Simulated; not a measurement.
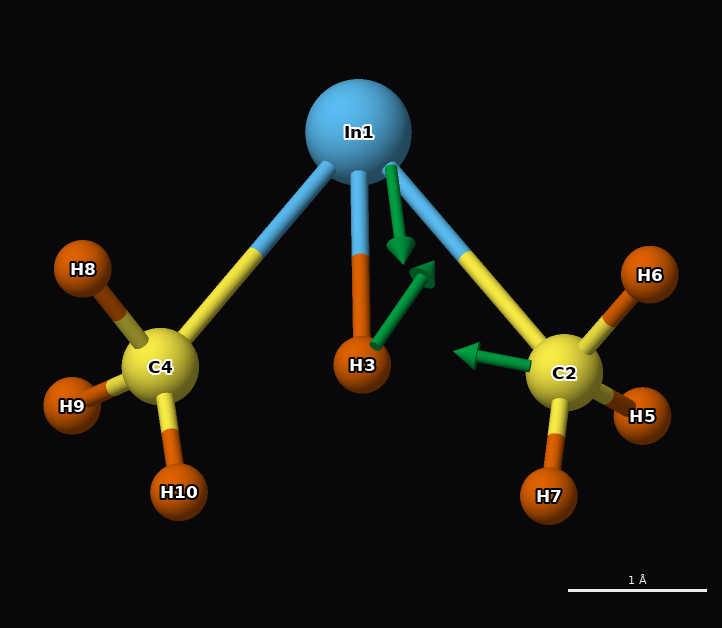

Arrows show the forces on the atoms, 3 Å of arrow for 1 eV/Å; forces under a tenth of the largest aren't drawn. Level of theory: PBE0-D4/def2-SVP.

Q: Along which bond is the force strongest?

A: In1–H3, now 2.059 Å: the forces pull its atoms together, so a first step downhill shortens it.

List the force components in the frame of the picture (x right, y up, z towards the viewer), in eV/Å.

```
atom     Fx     Fy     Fz
 In1   0.03  −0.24   0.16
  C2  −0.19   0.04  −0.02
  H3   0.14   0.21  −0.15
  C4   0.01   0.00   0.00
  H5   0.00   0.00   0.00
  H6   0.00   0.00   0.00
  H7   0.00   0.00   0.00
  H8   0.00   0.00   0.00
  H9   0.00   0.00   0.00
 H10   0.00   0.00   0.00
```

Time and hardware: the PBE0-D4/def2-SVP run behind this (10 atoms in its input) took 55 s of wall time on 4 threads of Arm Neoverse V1. The host was shared, and the program was a development build.
